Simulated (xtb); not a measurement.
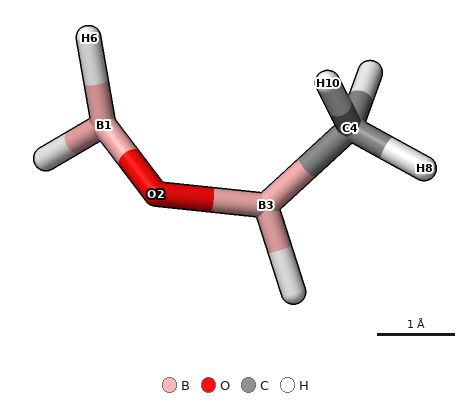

Fig. 1: The input geometry (stick view, seen at a tilt; atoms are numbered from 1 in the order of the input). Bond lengths as drawn: B–C 1.58 Å, B–H 1.19 Å, B–O 1.45 to 1.47 Å and C–H 1.10 to 1.12 Å.

## Property calculation, with input and output: CH6B2O

- system: CH6B2O, SMILES BOBC
- method: GFN2-xTB, GBSA solvent ether (xtb 6.7.1)

### The input
```python
from pathlib import Path
import subprocess as sp
from rdkit import Chem
from rdkit.Chem import AllChem

smiles = "BOBC"
m = Chem.AddHs(Chem.MolFromSmiles(smiles))
params = AllChem.ETKDGv3()
params.randomSeed = 556
AllChem.EmbedMolecule(m, params)
Path("mol.xyz").write_text(Chem.MolToXYZBlock(m))

cmd = ["xtb", "mol.xyz", "--gbsa", "ether", "--pop", "--vfukui"]
with open("xtb.out", "w") as log:
    sp.run(cmd, stdout=log, stderr=sp.DEVNULL)
print(open("xtb.out").read())
```

### File mol.xyz
```
10

B      1.849155    0.499788   -0.420680
O      0.763476    0.021150   -1.248701
B     -0.254522   -0.720932   -0.492789
C     -1.433099   -0.014081    0.281397
H      2.916136   -0.021442   -0.494595
H      1.858123    1.624523   -0.029941
H     -0.486362   -1.812237   -0.911086
H     -2.364850   -0.632057    0.248727
H     -1.183424    0.056826    1.365716
H     -1.664632    0.998462   -0.070535
```

Command:
```bash
python run_xtb.py
```

### What the program printed
```
* xtb version 6.7.1
   ID    Z sym.   atoms
    1    5 B      1, 3
    2    8 O      2
    3    6 C      4
    4    1 H      5-10

           -------------------------------------------------
          |                Calculation Setup                |
           -------------------------------------------------

          program call               : xtb mol.xyz --gbsa ether --pop --vfukui
          coordinate file            : mol.xyz
          omp threads                :                     1

           -------------------------------------------------
          |                 G F N 2 - x T B                 |
           -------------------------------------------------

      * Hamiltonian:
        H0-scaling (s, p, d)           1.850000    2.230000    2.230000
        zeta-weighting                 0.500000
      * Dispersion:
        s8                             2.700000
        a1                             0.520000
        a2                             5.000000
        s9                             5.000000
      * Repulsion:
        kExp                           1.500000    1.000000
        rExp                           1.000000
      * Coulomb:
        alpha                          2.000000
        third order                    shell-resolved
        anisotropic                    true
        a3                             3.000000
        a5                             4.000000
        cn-shift                       1.200000
        cn-exp                         4.000000
        max-rad                        5.000000

      * Solvation model:               GBSA
        Solvent                        ether
        Parameter file                 internal GFN2-xTB/GBSA
        Dielectric constant                4.3300E+00
        Reference state                gsolv [1 M gas/solution]
        Free energy shift                  3.7347E-03 Eh       2.3435E+00 kcal/mol
        Temperature                        2.9815E+02 K
        Density                            7.1300E-01 kg/L
        Solvent mass                       7.4120E+01 g/mol
        Interaction kernel             Still
        Born radius scaling (c1)           1.4462E+00
        Born radii integrator          GBOBC
        Born offset                        1.3707E-03 a0       2.5902E-03 AA
        H-bond correction              true
        Ion screening                  false
        Surface tension                    1.0000E-05 Eh       1.5569E+01 dyn/cm
        Grid points                               230 per atom

          ...................................................
          :                      SETUP                      :
          :.................................................:
          :  # basis functions                  22          :
          :  # atomic orbitals                  22          :
          :  # shells                           14          :
          :  # electrons                        22          :
          :  max. iterations                   250          :
          :  Hamiltonian                  GFN2-xTB          :
          :  restarted?                      false          :
          :  GBSA solvation                   true          :
          :  PC potential                    false          :
          :  electronic temp.          300.0000000     K    :
          :  accuracy                    1.0000000          :
          :  -> integral cutoff          0.2500000E+02      :
          :  -> integral neglect         0.1000000E-07      :
          :  -> SCF convergence          0.1000000E-05 Eh   :
          :  -> wf. convergence          0.1000000E-03 e    :
          :  Broyden damping             0.4000000          :
          :  net charge                          0          :
          :  unpaired electrons                  0          :
          ...................................................

 iter      E             dE          RMSdq      gap      omega  full diag
   1    -11.5544813 -0.115545E+02  0.104E+01    5.27       0.0  T
   2    -11.8384943 -0.284013E+00  0.672E+00    2.73       1.0  T
   3    -11.8457975 -0.730316E-02  0.321E+00    3.36       1.0  T
   4    -11.8531536 -0.735608E-02  0.979E-01    3.29       1.0  T
   5    -11.8626982 -0.954463E-02  0.357E-01    3.43       1.0  T
   6    -11.8629949 -0.296702E-03  0.106E-01    3.46       1.0  T
   7    -11.8630188 -0.238975E-04  0.666E-02    3.40       1.0  T
   8    -11.8630621 -0.433272E-04  0.190E-02    3.42       1.7  T
   9    -11.8630639 -0.174796E-05  0.645E-03    3.42       4.9  T
  10    -11.8630640 -0.157089E-06  0.210E-03    3.42      15.0  T
  11    -11.8630641 -0.427644E-07  0.853E-04    3.42      37.1  T
  12    -11.8630641 -0.831958E-08  0.854E-05    3.42     370.5  T

   *** convergence criteria satisfied after 12 iterations ***

         #    Occupation            Energy/Eh            Energy/eV
      -------------------------------------------------------------
         1        2.0000           -0.6669237             -18.1479
       ...           ...                  ...                  ...
         5        2.0000           -0.5062101             -13.7747
         6        2.0000           -0.4910405             -13.3619
         7        2.0000           -0.4827531             -13.1364
         8        2.0000           -0.4646714             -12.6444
         9        2.0000           -0.4531924             -12.3320
        10        2.0000           -0.4378519             -11.9146
        11        2.0000           -0.3895280             -10.5996 (HOMO)
        12                         -0.2638233              -7.1790 (LUMO)
        13                         -0.2430569              -6.6139
        14                          0.0819833               2.2309
        15                          0.1510560               4.1104
        16                          0.1593966               4.3374
       ...                                ...                  ...
        22                          0.3544341               9.6446
      -------------------------------------------------------------
                  HL-Gap            0.1257046 Eh            3.4206 eV
             Fermi-level           -0.3266756 Eh           -8.8893 eV

 SCC (total)                   0 d,  0 h,  0 min,  0.003 sec
 SCC setup                      ...        0 min,  0.000 sec (  5.418%)
 Dispersion                     ...        0 min,  0.000 sec (  1.113%)
 classical contributions        ...        0 min,  0.000 sec (  0.221%)
 integral evaluation            ...        0 min,  0.000 sec ( 10.760%)
 iterations                     ...        0 min,  0.002 sec ( 56.492%)
 molecular gradient             ...        0 min,  0.001 sec ( 23.429%)
 printout                       ...        0 min,  0.000 sec (  2.194%)

         :::::::::::::::::::::::::::::::::::::::::::::::::::::
         ::                     SUMMARY                     ::
         :::::::::::::::::::::::::::::::::::::::::::::::::::::
         :: total energy             -11.766391962092 Eh    ::
         :: w/o Gsasa/hb/shift       -11.760619961719 Eh    ::
         :: gradient norm              0.117846322956 Eh/a0 ::
         :: HOMO-LUMO gap              3.420597381498 eV    ::
         ::.................................................::
         :: SCC energy               -11.863061852877 Eh    ::
         :: -> isotropic ES            0.068539287689 Eh    ::
         :: -> anisotropic ES          0.007394901002 Eh    ::
         :: -> anisotropic XC          0.001237797874 Eh    ::
         :: -> dispersion             -0.003781155777 Eh    ::
         :: -> Gsolv                  -0.007269021831 Eh    ::
         ::    -> Gelec               -0.001497021459 Eh    ::
         ::    -> Gsasa               -0.008308193450 Eh    ::
         ::    -> Ghb                 -0.001198488686 Eh    ::
         ::    -> Gshift               0.003734681763 Eh    ::
         :: repulsion energy           0.096669890785 Eh    ::
         :: add. restraining           0.000000000000 Eh    ::
         :: total charge               0.000000000000 e     ::
         :::::::::::::::::::::::::::::::::::::::::::::::::::::

Fukui index Calculation

Run single point for reduced species

 iter      E             dE          RMSdq      gap      omega  full diag
   1    -11.9696041 -0.119696E+02  0.444E+00    0.57       0.0  T
   2    -11.8713289  0.982753E-01  0.528E+00    2.05       1.0  T
   3    -12.0085841 -0.137255E+00  0.342E+00    0.66       1.0  T
   4    -12.0264543 -0.178702E-01  0.278E+00    0.51       1.0  T
   5    -12.0610595 -0.346052E-01  0.718E-01    0.43       1.0  T
   6    -12.0499656  0.110939E-01  0.138E+00    0.48       1.0  T
   7    -12.0607082 -0.107426E-01  0.310E-01    0.45       1.0  T
   8    -12.0609675 -0.259281E-03  0.202E-01    0.45       1.0  T
   9    -12.0611460 -0.178531E-03  0.715E-02    0.45       1.0  T
  10    -12.0611697 -0.236563E-04  0.204E-02    0.45       1.5  T
  11    -12.0611713 -0.160633E-05  0.101E-02    0.45       3.1  T
  12    -12.0611718 -0.503984E-06  0.236E-03    0.45      13.4  T
  13    -12.0611718 -0.252135E-07  0.614E-04    0.45      51.5  T
  14    -12.0611718 -0.102368E-08  0.343E-04    0.45      92.3  T
     SCC iter.                  ...        0 min,  0.002 sec
     gradient                   ...        0 min,  0.001 sec

Run single point for oxidized species

 iter      E             dE          RMSdq      gap      omega  full diag
   1    -11.4046991 -0.114047E+02  0.193E+00    3.42       0.0  T
   2    -11.4295026 -0.248034E-01  0.111E+00    3.28       1.0  T
   3    -11.4307258 -0.122320E-02  0.808E-01    3.07       1.0  T
   4    -11.4284201  0.230570E-02  0.537E-01    3.20       1.0  T
   5    -11.4310211 -0.260102E-02  0.183E-01    3.05       1.0  T
   6    -11.4313495 -0.328448E-03  0.785E-02    3.08       1.0  T
   7    -11.4313565 -0.699594E-05  0.130E-02    3.09       2.4  T
   8    -11.4313566 -0.112560E-06  0.710E-03    3.09       4.5  T
   9    -11.4313567 -0.496573E-07  0.260E-03    3.09      12.2  T
  10    -11.4313567 -0.414743E-07  0.101E-03    3.09      31.3  T
  11    -11.4313567 -0.210935E-08  0.302E-04    3.09     104.7  T
  12    -11.4313567 -0.472310E-09  0.561E-05    3.09     563.8  T
     SCC iter.                  ...        0 min,  0.001 sec
     gradient                   ...        0 min,  0.001 sec

Fukui functions:
     #        f(+)     f(-)     f(0)
     1B       0.069   -0.043    0.013
     2O       0.157    0.195    0.176
     3B       0.094   -0.005    0.045
     4C      -0.041    0.004   -0.019
     5H       0.170    0.189    0.180
     6H       0.176    0.202    0.189
     7H       0.145    0.197    0.171
     8H       0.070    0.077    0.073
     9H       0.085    0.103    0.094
    10H       0.075    0.080    0.078

           -------------------------------------------------
          |                Property Printout                |
           -------------------------------------------------

    * Orbital Energies and Occupations

         #    Occupation            Energy/Eh            Energy/eV
      -------------------------------------------------------------
         1        2.0000           -0.6669237             -18.1479
         2        2.0000           -0.5806913             -15.8014
         3        2.0000           -0.5595601             -15.2264
         4        2.0000           -0.5168141             -14.0632
         5        2.0000           -0.5062101             -13.7747
         6        2.0000           -0.4910405             -13.3619
         7        2.0000           -0.4827531             -13.1364
         8        2.0000           -0.4646714             -12.6444
         9        2.0000           -0.4531924             -12.3320
        10        2.0000           -0.4378519             -11.9146
        11        2.0000           -0.3895280             -10.5996 (HOMO)
        12                         -0.2638233              -7.1790 (LUMO)
        13                         -0.2430569              -6.6139
        14                          0.0819833               2.2309
        15                          0.1510560               4.1104
        16                          0.1593966               4.3374
        17                          0.1928663               5.2482
        18                          0.2513848               6.8405
        19                          0.2916067               7.9350
        20                          0.3006067               8.1799
        21                          0.3301438               8.9837
        22                          0.3544341               9.6446
      -------------------------------------------------------------
                  HL-Gap            0.1257046 Eh            3.4206 eV
             Fermi-level           -0.3266756 Eh           -8.8893 eV

     #   Z          covCN         q      C6AA      α(0)
     1   5          2.669     0.367    16.298     6.790
     2   8          1.562    -0.411    21.130     6.202
     3   5          2.634     0.361    16.521     6.863
     4   6          3.664    -0.206    24.882     7.155
     5   1          0.931    -0.100     5.564     3.688
     6   1          0.931    -0.096     5.430     3.643
     7   1          0.931    -0.097     5.441     3.647
     8   1          0.920     0.050     2.316     2.380
     9   1          0.921     0.065     2.142     2.289
    10   1          0.924     0.067     2.121     2.278

 Mol. C6AA /au·bohr⁶  :        843.503651
 Mol. C8AA /au·bohr⁸  :      19026.149757
 Mol. α(0) /au        :         44.936788

Wiberg/Mayer (AO) data.
largest (>0.10) Wiberg bond orders for each atom

 ---------------------------------------------------------------------------
     #   Z sym  total        # sym  WBO       # sym  WBO       # sym  WBO
 ---------------------------------------------------------------------------
     1   5      3.155 --     2      1.135     6      0.965     5      0.962
     2   8      2.261 --     1      1.135     3      1.040
     3   5      3.212 --     4      1.057     2      1.040     7      0.958
     4   6      3.983 --     3      1.057     8      0.977    10      0.969
                             9      0.949
     5   1      0.990 --     1      0.962
     6   1      0.991 --     1      0.965
     7   1      0.991 --     3      0.958
     8   1      0.997 --     4      0.977
     9   1      0.996 --     4      0.949
    10   1      0.996 --     4      0.969
 ---------------------------------------------------------------------------

Topologies differ in total number of bonds
Writing topology from bond orders to xtbtopo.mol

molecular dipole:
                 x           y           z       tot (Debye)
 q only:       -0.308      -0.043       0.681
   full:       -0.261      -0.056       0.883       2.344
molecular quadrupole (traceless):
                xx          xy          yy          xz          yz          zz
 q only:        1.118      -0.079       0.190       1.150      -0.540      -1.308
  q+dip:        0.375      -1.543       1.390       1.145      -0.018      -1.765
   full:        0.170      -1.142       0.050       1.443      -1.460      -0.220

           -------------------------------------------------
          | TOTAL ENERGY              -11.766391962092 Eh   |
          | GRADIENT NORM               0.117846322956 Eh/α |
          | HOMO-LUMO GAP               3.420597381498 eV   |
           -------------------------------------------------

------------------------------------------------------------------------
------------------------------------------------------------------------
 total:
 *  cpu-time:     0 d,  0 h,  0 min,  0.017 sec
 * ratio c/w:     1.000 speedup
 SCF:
 *  cpu-time:     0 d,  0 h,  0 min,  0.004 sec
 * ratio c/w:     1.000 speedup
```

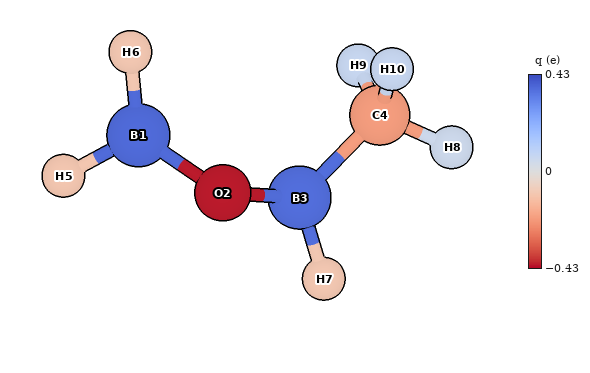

Fig. 2: Mulliken charges, as the colour of each atom (ball-and-stick view, seen at a tilt; atoms are numbered from 1 in the order of the input). By element: B +0.36 to +0.37, O −0.41, C −0.21 and H −0.10 to +0.07 e.

### Key numbers

| quantity | value |
| --- | --- |
| outcome | converged |
| electrons treated | 22 |
| total energy | −11.766392 hartree |
| dispersion energy | −0.003781 hartree |
| solvation energy | −0.007269 hartree |
| basis functions | 22 |
| HOMO | −10.60 eV |
| LUMO | −7.18 eV |
| dipole moment | 2.34 D |
| hardware | 1 thread of Arm Neoverse V1, 24 GiB of memory available, shared host |
| peak memory | 0.081 GiB |
